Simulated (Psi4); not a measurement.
**CCSD(T)/def2-TZVP run of Li4H4 ((LiH)4 cube)**

What is the vertical ionisation energy of Li4H4 ((LiH)4 cube) at CCSD(T)/def2-TZVP? 

The calculation is run with Psi4 1.11.

1 further run of the same task is left out (set aside as unsound or not needed).

## (1) The system as given

Li4H4: 8 atoms, total charge 0, spin state singlet. The shape comes from GFN1-xTB, which is rough for such elements, and wasn't checked as a minimum.

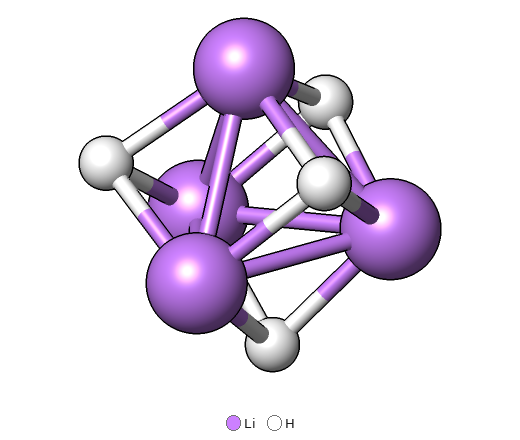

The structure, seen from a chosen angle (lithium purple, hydrogen white).

## (2) The energy at CCSD(T)/def2-TZVP

Contents of input.json:

```json
{
  "schema_name": "qcschema_input",
  "schema_version": 1,
  "molecule": {
    "schema_name": "qcschema_molecule",
    "schema_version": 2,
    "symbols": ["Li", "H", "Li", "H", "Li", "H", "Li", "H"],
    "geometry": [2.4439639, 0.61533262, 1.2192513, 1.02236073, 2.81561634, -1.04556657, -1.88265855, 1.97725824, 0.61901759, -0.37582873, 0.12783997, 3.14199094, -0.91695181, -2.47907501, 0.92898936, 2.12684896, -2.24072386, -0.70842053, 0.34181366, -0.12086688, -2.77905014, -2.75956706, -0.69536252, -1.37623084],
    "molecular_charge": 0,
    "molecular_multiplicity": 1,
    "fix_symmetry": "c1"
  },
  "driver": "energy",
  "model": {
    "method": "ccsd(t)",
    "basis": "def2-TZVP"
  },
  "keywords": {
    "puream": true,
    "e_convergence": 1e-09,
    "d_convergence": 1e-08,
    "scf_type": "pk",
    "num_frozen_docc": 0
  }
}
```

Launch:

```bash
$ psi4 --qcschema input.json -n 1 --memory 1600MB
```

stdout:

```text
[...]
  Running in c1 symmetry.
[...]
  Nuclear repulsion =   25.384956689264460
[...]
  Multiplicity = 1
[...]
  Nalpha       = 8
  Nbeta        = 8
[...]
    Number of basis functions: 80
[...]
   @RHF iter   1:   -32.13377472687350   -6.31154e-01   2.16666e-03 ADIIS/DIIS
[...]
   @RHF iter   8:   -32.15379962398273   -1.23634e-12   9.56975e-10 DIIS
[...]
    Orbital Energies [Eh]
    ---------------------
    Doubly Occupied:
       1A     -2.401691     2A     -2.399460     3A     -2.399081
       4A     -2.398698     5A     -0.446744     6A     -0.352295
       7A     -0.351386     8A     -0.350968
[...]
  @RHF Final Energy:   -32.15379962398273
   => Energetics <=
    Nuclear Repulsion Energy =             25.3849566892644596
    One-Electron Energy =                 -92.8768653252245855
    Two-Electron Energy =                  35.3381090119774015
    Total Energy =                        -32.1537996239827280
[...]
 Multipole Moments:
 ------------------------------------------------------------------------------------
     Multipole            Electronic (a.u.)      Nuclear  (a.u.)        Total (a.u.)
 ------------------------------------------------------------------------------------
 L = 1.  Multiply by 2.5417464519 to convert [e a0] to [Debye]
 Dipole X            :         -0.0316428            0.0137566           -0.0178862
 Dipole Y            :         -0.0170951            0.0073249           -0.0097702
 Dipole Z            :         -0.0263658            0.0117255           -0.0146402
 Magnitude           :                                                    0.0250941
[...]
      * MP2 total energy                      =  -32.374553649760735
[...]
      * CCSD total energy                     =  -32.418270897503938
[...]
      * CCSD(T) total energy                  =  -32.419768277238006
[...]
```

The result, in JSON:

```text
{
 "driver": "energy",
 "model": {
  "method": "ccsd(t)",
  "basis": "def2-TZVP"
 },
 "success": true,
 "return_result": -32.419768277238006,
 "properties": {
  "calcinfo_nbasis": 80,
  "calcinfo_nmo": 80,
  "calcinfo_nalpha": 8,
  "calcinfo_nbeta": 8,
  "calcinfo_natom": 8,
  "nuclear_repulsion_energy": 25.38495668926446,
  "return_energy": -32.419768277238006,
  "scf_one_electron_energy": -92.87686532522459,
  "scf_two_electron_energy": 35.3381090119774,
  "scf_dipole_moment": [-0.01788624969153682, -0.009770216015106414, -0.014640241309889723],
  "scf_total_energy": -32.15379962398273,
  "scf_iterations": 8,
  "mp2_same_spin_correlation_energy": -0.007395111433970314,
  "mp2_opposite_spin_correlation_energy": -0.2133589143442012,
  "mp2_singles_energy": -3.4644362028528398e-28,
  "mp2_doubles_energy": -0.22075402577817152,
  "mp2_correlation_energy": -0.22075402577817152,
  "mp2_total_energy": -32.374553649760735,
  "ccsd_same_spin_correlation_energy": -0.008655169259244089,
  "ccsd_opposite_spin_correlation_energy": -0.25581610426213225,
  "ccsd_singles_energy": 0.0,
  "ccsd_doubles_energy": -0.26447127352137634,
  "ccsd_correlation_energy": -0.2644712735213763,
  "ccsd_total_energy": -32.41827089750394,
  "ccsd_iterations": 14,
  "ccsd_prt_pr_correlation_energy": -0.26596865325544095,
  "ccsd_prt_pr_total_energy": -32.419768277238006
 }
}
```

It took 12 s on 1 thread of AMD EPYC 9R45 (Zen 5), shared host; peak memory 0.63 GiB.

## (3) The doublet cation at the same level

Contents of calc.py:

```python
import psi4

psi4.set_memory('1600 MB')
psi4.set_num_threads(1)
psi4.core.set_output_file('psi4.out', False)

molecule = psi4.geometry("""
1 2
Li
H 1 1.832482
Li 2 1.826453 1 82.86368
H 1 1.824381 2 96.82453 3 -7.42578
Li 4 1.832069 1 82.98211 2 90.62417
H 1 1.831101 4 96.83577 5 -7.3411
Li 6 1.830651 1 82.81659 4 90.77433
H 5 1.824772 4 96.96915 1 -90.34317
units angstrom
symmetry c1
no_reorient
no_com
""")

psi4.set_options({
    'basis': 'def2-TZVP',
    'reference': 'uhf',
    'puream': True,
    'e_convergence': 1e-09,
    'd_convergence': 1e-08,
    'scf_type': 'pk',
    'num_frozen_docc': 0,
    'maxiter': 200,
})

result = psi4.energy("ccsd(t)")
print(f'ccsd(t) energy: {result:.10f} Eh')
for k, v in sorted(psi4.core.scalar_variables().items()):
    print(f'{k:45s} {v:18.10f}')
```

Launch:

```bash
$ python calc.py
```

psi4.out:

```text
[...]
  Running in c1 symmetry.
[...]
  Nuclear repulsion =   25.384956521819714
[...]
  Multiplicity = 2
[...]
  Nalpha       = 8
  Nbeta        = 7
[...]
    Number of basis functions: 80
[...]
   @UHF iter   1:   -31.81078679454950   -3.08166e-01   1.79526e-03 ADIIS/DIIS
[...]
   @UHF iter  18:   -31.84716088730026   -5.19407e-12   5.81821e-09 DIIS
[...]
   @S^2 Observed:                7.570194676E-01
[...]
    Orbital Energies [Eh]
    ---------------------
    Alpha Occupied:
       1A     -2.637757     2A     -2.635884     3A     -2.635372
       4A     -2.585866     5A     -0.861621     6A     -0.621264
       7A     -0.549305     8A     -0.549135
    Alpha Virtual:
       9A     -0.115144    10A     -0.100030    11A     -0.099865
      12A     -0.074454    13A     -0.057087    14A     -0.057038
      15A      0.004910    16A      0.005021    17A      0.007045
      18A      0.025123    19A      0.039086    20A      0.044480
      21A      0.044668    22A      0.049640    23A      0.054929
      24A      0.055120    25A      0.089030    26A      0.136084
[...]
  @UHF Final Energy:   -31.84716088730026
   => Energetics <=
    Nuclear Repulsion Energy =             25.3849565218197135
    One-Electron Energy =                 -89.2009684710124873
    Two-Electron Energy =                  31.9688510618925079
    Total Energy =                        -31.8471608873002623
  UHF NO Occupations:
  HONO-2 :    6  A 1.9996055
  HONO-1 :    7  A 1.9972219
[...]
 Multipole Moments:
 ------------------------------------------------------------------------------------
     Multipole            Electronic (a.u.)      Nuclear  (a.u.)        Total (a.u.)
 ------------------------------------------------------------------------------------
 L = 1.  Multiply by 2.5417464519 to convert [e a0] to [Debye]
 Dipole X            :          1.1366785            0.0150694            1.1517479
 Dipole Y            :         -0.9167884            0.0088471           -0.9079414
 Dipole Z            :         -1.0186237           -0.0086616           -1.0272853
 Magnitude           :                                                    1.7905853
[...]
      * MP2 total energy                      =  -32.046567033249438
[...]
      * CCSD total energy                     =  -32.088118177587397
[...]
      * CCSD(T) total energy                     =  -32.090043353834545
```

Run time: 57 s. Hardware: 1 thread of AMD EPYC 9R45 (Zen 5), shared host; peak memory 0.65 GiB.

## (4) Summary of results

At CCSD(T)/def2-TZVP:

```
                                                                  quantity         value
                                               singlet Li4H4: total energy  -32.41977 Eh
                        singlet Li4H4: HOMO energy (Hartree–Fock orbitals)      -9.55 eV
                        singlet Li4H4: LUMO energy (Hartree–Fock orbitals)       1.27 eV
                      singlet Li4H4: HOMO–LUMO gap (Hartree–Fock orbitals)      10.82 eV
                                         singlet Li4H4: correlation energy    -266.0 mEh
                                             singlet Li4H4: (T) correction     -1.50 mEh
                                              singlet Li4H4: T1 diagnostic         0.006
                                              doublet cation: total energy  -32.09004 Eh
doublet cation: HOMO energy (Hartree–Fock orbitals) (highest over α and β)     -14.48 eV
 doublet cation: LUMO energy (Hartree–Fock orbitals) (lowest over α and β)      -7.34 eV
                                        doublet cation: correlation energy    -242.9 mEh
                                            doublet cation: (T) correction     -1.93 mEh
                         doublet cation: ⟨S²⟩ of the reference determinant         0.757
                                             doublet cation: T1 diagnostic         0.045
                        vertical ionisation energy (to the doublet cation)      8.972 eV
```

What this shows: The vertical ionisation energy comes to 8.97 eV (866 kJ/mol). The triples (singlet Li4H4) make up 0.6 % of the correlation energy. The triples (doublet cation) make up 0.8 % of the correlation energy.
